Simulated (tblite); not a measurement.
C8H13B: geometry relaxation (part 1 of 3)

The run: geometry relaxation of C8H13B. Method and program: GFN2-xTB geometry optimisation, gas phase (tblite 0.8.0).

It belongs to a series of runs on one base structure; here: H on B replaced by C2H5.

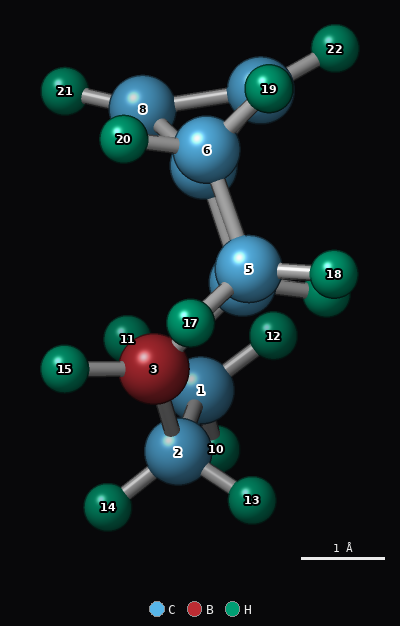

The starting structure (ball-and-stick view, seen at an oblique angle; atoms are numbered from 1 in the order of the input).

## Input
```
{"job": {"kind": "relax", "xc": "GFN2-xTB", "basis": "xTB"}, "charge": 0, "multiplicity": 1}
C      2.509300     1.185500    -0.436200
C      1.854100     0.375400    -1.561800
B      0.317700     0.121000    -1.271100
C     -0.170800    -0.715200    -0.009400
C     -1.350800    -1.685300    -0.292300
C     -2.307700    -0.877500     0.610400
C     -1.131900     0.027000     0.877400
C     -1.121300     1.358000     1.316500
C     -0.764700     0.254400     2.212400
H      3.566700     1.361500    -0.669700
H      1.993700     2.172200    -0.336700
H      2.437800     0.642300     0.534100
H      2.367200    -0.608400    -1.631000
H      1.972300     0.916100    -2.515500
H     -0.498300     0.607900    -1.998300
H      0.654100    -1.218100     0.566800
H     -1.687000    -1.682600    -1.357100
H     -1.164600    -2.712000     0.095300
H     -2.645400    -1.454700     1.504100
H     -3.102600    -0.363700     0.048800
H     -1.280200     2.416400     1.126200
H     -0.458000    -0.100700     3.186100
```

The first line tells a small driver script what to run in tblite; the rest is the geometry in Å.

Run as:
```bash
OMP_NUM_THREADS=1 python <driver script> task.json out
```

## Log
```
step      E/eV     max force
  0    -675.10734    6.380
  1    -676.04882    1.931
  2    -676.25474    1.513
  3    -676.29966    1.708
  4    -676.34847    0.678
  5    -676.38068    0.550
  6    -676.42245    0.559
  7    -676.44038    0.430
  8    -676.46042    0.366
  9    -676.47422    0.343
 10    -676.48374    0.295
 11    -676.48974    0.185
 12    -676.49466    0.160
 13    -676.49842    0.183
 14    -676.50078    0.126
 15    -676.50207    0.106
 16    -676.50313    0.104
 17    -676.50437    0.114
 18    -676.50581    0.093
 19    -676.50724    0.107
 20    -676.50841    0.073
 21    -676.50925    0.076
 22    -676.50983    0.058
 23    -676.51027    0.051
 24    -676.51061    0.041
 25    -676.51089    0.040
 26    -676.51116    0.043
 27    -676.51145    0.040
 28    -676.51174    0.043
 29    -676.51198    0.034
 30    -676.51220    0.044
 31    -676.51244    0.052
 32    -676.51274    0.047
 33    -676.51307    0.049
 34    -676.51337    0.042
 35    -676.51366    0.049
 36    -676.51398    0.049
 37    -676.51432    0.044
 38    -676.51459    0.034
 39    -676.51478    0.031
 40    -676.51498    0.037
 41    -676.51526    0.053
 42    -676.51564    0.061
 43    -676.51604    0.046
 44    -676.51639    0.036
 45    -676.51668    0.038
 46    -676.51693    0.039
 47    -676.51715    0.036
 48    -676.51734    0.033
 49    -676.51756    0.043
 50    -676.51781    0.041
 51    -676.51807    0.044
 52    -676.51829    0.036
 53    -676.51850    0.036
 54    -676.51877    0.042
 55    -676.51915    0.052
 56    -676.51967    0.062
 57    -676.52031    0.062
 58    -676.52103    0.091
 59    -676.52184    0.086
 60    -676.52260    0.068
 61    -676.52324    0.050
 62    -676.52381    0.071
 63    -676.52444    0.092
 64    -676.52518    0.079
 65    -676.52597    0.078
 66    -676.52675    0.060
 67    -676.52758    0.066
 68    -676.52863    0.085
 69    -676.52990    0.095
 70    -676.53125    0.101
 71    -676.53265    0.079
 72    -676.53397    0.105
 73    -676.53506    0.124
 74    -676.53658    0.079
 75    -676.53802    0.057
 76    -676.53875    0.060
 77    -676.53938    0.074
 78    -676.54003    0.056
 79    -676.54095    0.056
 80    -676.54150    0.062
 81    -676.54209    0.050
 82    -676.54255    0.050
 83    -676.54298    0.050
 84    -676.54339    0.050
 85    -676.54392    0.062
 86    -676.54462    0.062
 87    -676.54552    0.069
 88    -676.54623    0.077
 89    -676.54728    0.059
 90    -676.54809    0.058
 91    -676.54893    0.061
 92    -676.54967    0.070
 93    -676.55062    0.079
 94    -676.55141    0.053
 95    -676.55196    0.055
 96    -676.55229    0.048
 97    -676.55260    0.042
 98    -676.55290    0.041
 99    -676.55323    0.045
100    -676.55371    0.056
101    -676.55428    0.064
102    -676.55501    0.069
103    -676.55583    0.063
104    -676.55659    0.067
105    -676.55731    0.065
106    -676.55795    0.070
107    -676.55850    0.061
108    -676.55907    0.058
109    -676.55973    0.077
110    -676.56008    0.049
111    -676.56064    0.054
112    -676.56127    0.040
113    -676.56157    0.036
114    -676.56186    0.038
115    -676.56228    0.053
116    -676.56292    0.083
117    -676.56360    0.092
118    -676.56413    0.083
119    -676.56475    0.051
120    -676.56516    0.043
121    -676.56550    0.045
122    -676.56597    0.041
123    -676.56633    0.041
124    -676.56659    0.045
125    -676.56678    0.044
126    -676.56699    0.039
127    -676.56738    0.041
128    -676.56783    0.049
129    -676.56831    0.054
130    -676.56881    0.054
131    -676.56935    0.046
132    -676.56987    0.061
133    -676.57065    0.071
134    -676.57161    0.071
135    -676.57400    0.127
136    -676.57568    0.115
137    -676.57809    0.165
138    -676.58120    0.145
139    -676.58378    0.129
140    -676.58693    0.141
141    -676.59006    0.115
142    -676.58421    0.406
143    -676.59328    0.085
144    -676.59420    0.048
145    -676.59507    0.077
146    -676.59543    0.055
147    -676.59603    0.044
148    -676.59648    0.037
149    -676.59683    0.031
150    -676.59705    0.030
151    -676.59727    0.050
152    -676.59742    0.042
153    -676.59754    0.031
154    -676.59766    0.032
155    -676.59776    0.030
156    -676.59784    0.029
157    -676.59790    0.022
158    -676.59797    0.019
159    -676.59807    0.025
160    -676.59820    0.031
161    -676.59840    0.034
162    -676.59869    0.038
163    -676.59907    0.043
164    -676.59950    0.045
165    -676.59990    0.046
166    -676.59997    0.061
167    -676.60036    0.029
168    -676.60052    0.033
169    -676.60073    0.039
170    -676.60083    0.034
171    -676.60095    0.021
172    -676.60102    0.020
173    -676.60109    0.017
174    -676.60114    0.014
175    -676.60116    0.007
```

## Trajectory as extended XYZ (Å, eV, eV/Å), 22 of the 176 frames kept, from step=0 to step=175
```
22
Properties=species:S:1:pos:R:3:forces:R:3 step=0 energy=-675.10734
C     2.5093    1.1855   -0.4362   -0.1150   0.3020   0.4110
C     1.8541    0.3754   -1.5618   -0.1940  -0.2810  -0.1300
B     0.3177    0.1210   -1.2711   -0.3320  -0.1090   0.0470
C    -0.1708   -0.7152   -0.0094    0.9370  -0.7870  -1.6770
C    -1.3508   -1.6853   -0.2923   -0.3400  -0.8910  -0.5630
C    -2.3077   -0.8775    0.6104   -0.2480  -0.5810  -0.7770
C    -1.1319    0.0270    0.8774   -0.8220  -3.2840  -1.9660
C    -1.1213    1.3580    1.3165    1.5970  -0.9210   5.2420
C    -0.7647    0.2544    2.2124   -0.4870   6.3590   0.1840
H     3.5667    1.3615   -0.6697   -0.2790   0.0150   0.1800
H     1.9937    2.1722   -0.3367    0.4670  -0.7830   0.0250
H     2.4378    0.6423    0.5341    0.0400   0.4780  -0.7020
H     2.3672   -0.6084   -1.6310   -0.1110   0.5850  -0.0950
H     1.9723    0.9161   -2.5155    0.2490  -0.2780   0.3200
H    -0.4983    0.6079   -1.9983    0.2620  -0.2650   0.3610
H     0.6541   -1.2181    0.5668   -0.6440   0.5130  -0.4330
H    -1.6870   -1.6826   -1.3571    0.3980  -0.3590   0.7990
H    -1.1646   -2.7120    0.0953   -0.1820   0.6050  -0.5900
H    -2.6454   -1.4547    1.5041   -0.1420   0.6990  -0.7390
H    -3.1026   -0.3637    0.0488   -0.0620  -0.5130   0.4590
H    -1.2802    2.4164    1.1262    0.2130  -0.9490   0.3160
H    -0.4580   -0.1007    3.1861   -0.2050   0.4440  -0.6740
22
Properties=species:S:1:pos:R:3:forces:R:3 step=8 energy=-676.46042
C     2.5057    1.1852   -0.4388   -0.0190   0.0000   0.0230
C     1.8376    0.3740   -1.5601    0.0620   0.0190  -0.0070
B     0.3002    0.1066   -1.2863    0.0350   0.1410  -0.0430
C    -0.1821   -0.7461   -0.0644    0.0170  -0.1410  -0.0850
C    -1.3638   -1.7276   -0.3376    0.0190   0.0340   0.0180
C    -2.2928   -0.9000    0.5712   -0.1060  -0.1950  -0.0580
C    -1.1136   -0.0151    0.9209   -0.0960   0.0510   0.0390
C    -1.0835    1.3795    1.4442    0.0760  -0.1330   0.1280
C    -0.7473    0.4398    2.2928   -0.0570  -0.0560  -0.1520
H     3.5578    1.3629   -0.6578   -0.0310  -0.0330  -0.0120
H     2.0152    2.1482   -0.3260   -0.0210   0.0510  -0.0100
H     2.4348    0.6637    0.5111   -0.0070  -0.0420   0.0440
H     2.3748   -0.5741   -1.6402   -0.0030  -0.0740   0.0360
H     2.0128    0.8987   -2.5008   -0.0460   0.0390  -0.0280
H    -0.5090    0.5880   -1.9810   -0.0660   0.0030  -0.0820
H     0.6323   -1.2237    0.4796    0.1060  -0.1330   0.0140
H    -1.6703   -1.7849   -1.3831    0.0010   0.0760   0.1070
H    -1.1806   -2.7436    0.0173    0.0030   0.1360   0.0240
H    -2.7100   -1.4272    1.4251    0.0100  -0.2060   0.1300
H    -3.1330   -0.4318    0.0652    0.0690   0.2060  -0.1840
H    -1.2477    2.4074    1.2133    0.0610  -0.1100   0.1150
H    -0.4476    0.0396    3.2346   -0.0050   0.3660  -0.0150
22
Properties=species:S:1:pos:R:3:forces:R:3 step=17 energy=-676.50437
C     2.4985    1.1849   -0.4337   -0.0160  -0.0070   0.0020
C     1.8303    0.3786   -1.5592    0.0320   0.0150   0.0120
B     0.2906    0.1173   -1.2898    0.0240   0.0270  -0.0060
C    -0.1818   -0.7572   -0.0730   -0.0010  -0.0150   0.0340
C    -1.3643   -1.7308   -0.3471    0.0290   0.0220   0.0010
C    -2.2953   -0.9184    0.5641    0.0030   0.0290   0.0300
C    -1.1105   -0.0432    0.9375    0.0280   0.0610   0.0780
C    -1.0816    1.3604    1.4438    0.0440  -0.0710   0.0780
C    -0.7440    0.4360    2.3033   -0.0070   0.0280  -0.0820
H     3.5519    1.3537   -0.6537   -0.0280  -0.0150   0.0080
H     2.0137    2.1523   -0.3236   -0.0010   0.0100   0.0070
H     2.4239    0.6594    0.5150   -0.0170  -0.0020   0.0120
H     2.3611   -0.5755   -1.6311   -0.0230  -0.0210   0.0040
H     2.0111    0.9029   -2.5000   -0.0320   0.0080   0.0010
H    -0.5184    0.5838   -1.9976   -0.0350   0.0020  -0.0180
H     0.6391   -1.2552    0.4472    0.0550  -0.0300   0.0050
H    -1.6783   -1.7789   -1.3866    0.0080  -0.0250  -0.0170
H    -1.1751   -2.7374    0.0191   -0.0020  -0.0140  -0.0420
H    -2.7294   -1.4686    1.3972   -0.0430  -0.0470   0.0320
H    -3.0970   -0.4036    0.0379    0.0030   0.0610  -0.0280
H    -1.2263    2.3949    1.2476   -0.0250  -0.0180  -0.0870
H    -0.4286    0.1640    3.2819    0.0040   0.0010  -0.0230
22
Properties=species:S:1:pos:R:3:forces:R:3 step=25 energy=-676.51089
C     2.4886    1.1830   -0.4276    0.0010   0.0060   0.0120
C     1.8199    0.3825   -1.5557    0.0160   0.0140   0.0110
B     0.2829    0.1227   -1.2828    0.0080  -0.0110  -0.0160
C    -0.1745   -0.7608   -0.0656    0.0010  -0.0270  -0.0050
C    -1.3600   -1.7269   -0.3484    0.0140  -0.0170  -0.0180
C    -2.2886   -0.9162    0.5682    0.0060  -0.0080  -0.0110
C    -1.0964   -0.0570    0.9567    0.0070   0.0170   0.0050
C    -1.0718    1.3529    1.4404    0.0080  -0.0200   0.0140
C    -0.7298    0.4432    2.3128   -0.0050   0.0090  -0.0350
H     3.5434    1.3437   -0.6430    0.0020  -0.0120   0.0070
H     2.0123    2.1547   -0.3184   -0.0100   0.0090  -0.0020
H     2.4057    0.6592    0.5214   -0.0160  -0.0100   0.0070
H     2.3421   -0.5766   -1.6283    0.0000   0.0050  -0.0070
H     1.9990    0.9074   -2.4963   -0.0060   0.0050   0.0040
H    -0.5282    0.5767   -1.9974   -0.0360   0.0050   0.0160
H     0.6545   -1.2671    0.4353    0.0150  -0.0110   0.0120
H    -1.6717   -1.7743   -1.3887   -0.0040   0.0220  -0.0290
H    -1.1739   -2.7387    0.0041   -0.0050  -0.0130   0.0250
H    -2.7494   -1.4787    1.3800   -0.0040   0.0160   0.0250
H    -3.0676   -0.3706    0.0366   -0.0090   0.0010  -0.0020
H    -1.2341    2.3753    1.2018    0.0070   0.0110  -0.0080
H    -0.4126    0.1849    3.2940    0.0100   0.0100  -0.0060
22
Properties=species:S:1:pos:R:3:forces:R:3 step=33 energy=-676.51307
C     2.4788    1.1820   -0.4190   -0.0030   0.0000   0.0070
C     1.8134    0.3887   -1.5544    0.0100   0.0090   0.0050
B     0.2787    0.1158   -1.2817    0.0070   0.0130   0.0200
C    -0.1657   -0.7755   -0.0663   -0.0280  -0.0180  -0.0020
C    -1.3592   -1.7322   -0.3504    0.0220  -0.0120  -0.0030
C    -2.2820   -0.9135    0.5665   -0.0040  -0.0300  -0.0280
C    -1.0843   -0.0617    0.9520   -0.0250   0.0200   0.0210
C    -1.0629    1.3513    1.4278    0.0380  -0.0250  -0.0070
C    -0.7194    0.4469    2.3050   -0.0020   0.0370  -0.0320
H     3.5374    1.3318   -0.6236   -0.0040  -0.0050   0.0020
H     2.0108    2.1581   -0.3138   -0.0080   0.0060   0.0010
H     2.3822    0.6579    0.5285   -0.0190  -0.0080   0.0090
H     2.3391   -0.5681   -1.6326    0.0040   0.0030  -0.0150
H     1.9925    0.9216   -2.4902   -0.0110   0.0060  -0.0040
H    -0.5509    0.5730   -1.9740    0.0210   0.0050  -0.0090
H     0.6640   -1.2826    0.4341   -0.0180  -0.0060  -0.0070
H    -1.6656   -1.7688   -1.3939   -0.0160  -0.0070   0.0220
H    -1.1846   -2.7468    0.0008   -0.0020  -0.0030   0.0060
H    -2.7492   -1.4658    1.3821    0.0200  -0.0140   0.0100
H    -3.0592   -0.3663    0.0336    0.0030   0.0180  -0.0050
H    -1.2270    2.3711    1.1812    0.0070   0.0250  -0.0070
H    -0.3977    0.2024    3.2876    0.0070  -0.0160   0.0150
22
Properties=species:S:1:pos:R:3:forces:R:3 step=42 energy=-676.51564
C     2.4623    1.1807   -0.4016   -0.0070  -0.0070   0.0000
C     1.8060    0.4001   -1.5506    0.0180   0.0060  -0.0070
B     0.2762    0.1101   -1.2747    0.0090  -0.0110  -0.0210
C    -0.1636   -0.7967   -0.0706   -0.0140  -0.0040  -0.0050
C    -1.3647   -1.7446   -0.3494    0.0490   0.0090   0.0000
C    -2.2765   -0.9134    0.5674   -0.0020  -0.0300  -0.0360
C    -1.0725   -0.0650    0.9439   -0.0270   0.0200   0.0210
C    -1.0345    1.3564    1.4000   -0.0030  -0.0610   0.0070
C    -0.6994    0.4595    2.2881   -0.0020   0.0210  -0.0400
H     3.5270    1.3147   -0.5855   -0.0140   0.0040   0.0110
H     2.0046    2.1627   -0.3035    0.0040   0.0030   0.0050
H     2.3356    0.6546    0.5414    0.0080  -0.0010   0.0100
H     2.3431   -0.5477   -1.6520    0.0020  -0.0090   0.0120
H     1.9728    0.9510   -2.4779    0.0040   0.0250  -0.0050
H    -0.5558    0.5789   -1.9551   -0.0060   0.0010  -0.0160
H     0.6613   -1.3102    0.4305    0.0040   0.0030  -0.0180
H    -1.6732   -1.7821   -1.3928   -0.0140  -0.0020   0.0420
H    -1.1965   -2.7602    0.0042   -0.0120   0.0200   0.0040
H    -2.7406   -1.4623    1.3868   -0.0020   0.0150   0.0130
H    -3.0500   -0.3644    0.0317   -0.0240   0.0140   0.0160
H    -1.1948    2.3761    1.1474    0.0170  -0.0050  -0.0180
H    -0.3773    0.2210    3.2718    0.0120  -0.0090   0.0260
```

Cost: the GFN2-xTB geometry optimisation behind this (22 atoms in its input) needed 1.4 s of wall time on one thread of Arm Neoverse V1, with a peak memory of 0.18 GiB. The host was shared with other jobs, which can slow a run.
